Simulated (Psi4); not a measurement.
**[HSO3]− (SMILES O=[SH](=O)[O-]) at HF/def2-TZVPD (density fitting with cc-pvdz-jkfit, sweep point 2)**

What is the vertical ionisation energy of [HSO3]− at HF/def2-TZVPD (density fitting with cc-pvdz-jkfit, sweep point 2)? 

The calculation is run with Psi4 1.11.

6 further runs of the same task are left out: 4 that didn't finish, 2 set aside as unsound or not needed.

## 1. The system as given

The species is [HSO3]− (5 atoms), meant as a singlet with charge -1. As SMILES, `O=[SH](=O)[O-]`. Geometry: relaxed at GFN2-xTB.

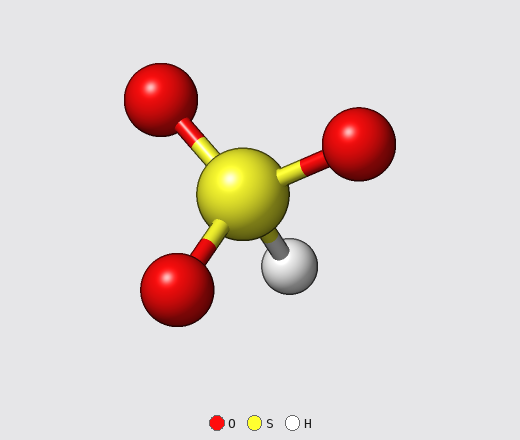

The structure, seen from a chosen angle (oxygen red, sulfur yellow, hydrogen white).

## 2. A single-point energy at HF/def2-TZVPD (density fitting with cc-pvdz-jkfit, sweep point 2)

ho3s.dat

```
memory 1.6 GB

molecule molecule1 {
  -1 1
  O     -0.58976463    -0.48679345     2.69098890
  S     -0.11393159    -0.13624925     0.00243775
  O      1.32086187    -2.15360748    -1.20186582
  O     -2.25021028     0.81014449    -1.45110179
  H      1.63302573     1.96650570    -0.04045904
  units au
  symmetry c1
}

set basis def2-TZVPD
set puream true
set scf_type df
set df_basis_scf cc-pvdz-jkfit

result, w = energy("hf", return_wfn=True)
```

On the command line:

```sh
$ psi4 ho3s.dat ho3s.out -n 1
```

ho3s.out:

```text
[...]
  Running in c1 symmetry.
[...]
  Nuclear repulsion =  192.274096758542356
[...]
  Multiplicity = 1
[...]
  Nalpha       = 21
  Nbeta        = 21
[...]
    Number of basis functions: 175
[...]
   @DF-RHF iter   1:  -622.59975501382883    3.53318e-02   4.57643e-03 ADIIS/DIIS
[...]
   @DF-RHF iter   8:  -622.84094296496005   -8.31442e-08   3.68277e-07 DIIS
[...]
    Orbital Energies [Eh]
    ---------------------
    Doubly Occupied:
       1A    -91.975926     2A    -20.339576     3A    -20.339434
       4A    -20.339408     5A     -8.940908     6A     -6.626961
       7A     -6.626787     8A     -6.626783     9A     -1.271300
      10A     -1.126960    11A     -1.126559    12A     -0.638101
      13A     -0.508353    14A     -0.456413    15A     -0.456350
      16A     -0.331307    17A     -0.331238    18A     -0.289307
      19A     -0.289065    20A     -0.254018    21A     -0.240146
[...]
  @DF-RHF Final Energy:  -622.84094296496005
   => Energetics <=
    Nuclear Repulsion Energy =            192.2740967585423562
    One-Electron Energy =               -1251.9604049518538886
    Two-Electron Energy =                 436.8453652283514543
    Total Energy =                       -622.8409429649600497
[...]
 Multipole Moments:
 ------------------------------------------------------------------------------------
     Multipole            Electronic (a.u.)      Nuclear  (a.u.)        Total (a.u.)
 ------------------------------------------------------------------------------------
 L = 1.  Multiply by 2.5417464519 to convert [e a0] to [Debye]
 Dipole X            :         -0.5320920            0.9727971            0.4407051
 Dipole Y            :         -0.6370012            1.1713635            0.5343623
 Dipole Z            :          0.0118080           -0.0240666           -0.0122586
 Magnitude           :                                                    0.6927584
[...]
```

Wall time 2.2 s (1 thread of Intel Xeon Platinum 8488C (Sapphire Rapids), shared host); peak memory 0.28 GiB.

## 3. Doublet neutral HSO3, same level

job.in

```
memory 1600 mb

molecule molecule1 {
  0 2
  O     -0.58976463    -0.48679345     2.69098890
  S     -0.11393159    -0.13624925     0.00243775
  O      1.32086187    -2.15360748    -1.20186582
  O     -2.25021028     0.81014449    -1.45110179
  H      1.63302573     1.96650570    -0.04045904
  units bohr
  symmetry c1
}

set {
  basis        def2-TZVPD
  reference    uhf
  puream       true
  scf_type     df
  df_basis_scf cc-pvdz-jkfit
  maxiter      150
}

E, wfn = energy('scf', return_wfn=True)
```

On the command line:

```sh
$ psi4 -n 1 job.in job.out
```

job.out:

```text
[...]
  Running in c1 symmetry.
[...]
  Nuclear repulsion =  192.274096758542356
[...]
  Multiplicity = 2
[...]
  Nalpha       = 21
  Nbeta        = 20
[...]
    Number of basis functions: 175
[...]
   @DF-UHF iter   1:  -622.38182860762697    2.53258e-01   4.34935e-03 ADIIS/DIIS
[...]
   @DF-UHF iter  13:  -622.63242985023635    5.12294e-07   5.01142e-07 DIIS
[...]
   @S^2 Observed:                8.132038121E-01
[...]
    Orbital Energies [Eh]
    ---------------------
    Alpha Occupied:
       1A    -92.244520     2A    -20.638010     3A    -20.637585
       4A    -20.637536     5A     -9.214432     6A     -6.900417
       7A     -6.899024     8A     -6.899016     9A     -1.560377
      10A     -1.422072    11A     -1.421501    12A     -0.947152
      13A     -0.800346    14A     -0.736120    15A     -0.735981
      16A     -0.621725    17A     -0.621548    18A     -0.589572
      19A     -0.580590    20A     -0.580282    21A     -0.524316
    Alpha Virtual:
      22A      0.029886    23A      0.060715    24A      0.060720
      25A      0.068048    26A      0.120429    27A      0.131706
[...]
  @DF-UHF Final Energy:  -622.63242985023635
   => Energetics <=
    Nuclear Repulsion Energy =            192.2740967585423562
    One-Electron Energy =               -1240.5461420512217501
    Two-Electron Energy =                 425.6396154424429596
    Total Energy =                       -622.6324298502364627
  UHF NO Occupations:
  HONO-2 :   19  A 1.9899767
  HONO-1 :   20  A 1.9891601
[...]
 Multipole Moments:
 ------------------------------------------------------------------------------------
     Multipole            Electronic (a.u.)      Nuclear  (a.u.)        Total (a.u.)
 ------------------------------------------------------------------------------------
 L = 1.  Multiply by 2.5417464519 to convert [e a0] to [Debye]
 Dipole X            :         -0.2506461            0.9727971            0.7221510
 Dipole Y            :         -0.2970346            1.1713635            0.8743290
 Dipole Z            :          0.0046024           -0.0240666           -0.0194642
 Magnitude           :                                                    1.1341658
[...]
```

It took 3 s on 1 thread of Intel Xeon Platinum 8488C (Sapphire Rapids), shared host; peak memory 0.28 GiB.

## 4. Results

Level: HF/def2-TZVPD (density fitting with cc-pvdz-jkfit, sweep point 2).

```
                                                              quantity          value
                                         singlet [HSO3]−: total energy  -622.84094 Eh
                                          singlet [HSO3]−: HOMO energy       -6.53 eV
                                          singlet [HSO3]−: LUMO energy        4.74 eV
singlet [HSO3]−: HOMO–LUMO gap (to an unbound level, set by the basis)       11.28 eV
                                    doublet neutral HSO3: total energy  -622.63243 Eh
                                   doublet neutral HSO3: dipole moment         2.88 D
              doublet neutral HSO3: HOMO energy (highest over α and β)      -13.15 eV
               doublet neutral HSO3: LUMO energy (lowest over α and β)       -4.48 eV
                                            doublet neutral HSO3: ⟨S²⟩          0.813
                   vertical detachment energy (to the doublet neutral)       5.674 eV
```

What this shows: Removing an electron at fixed nuclei costs 5.67 eV (547 kJ/mol). −ε(HOMO) before ionisation, 6.53 eV, is 0.86 eV above this ionisation energy.
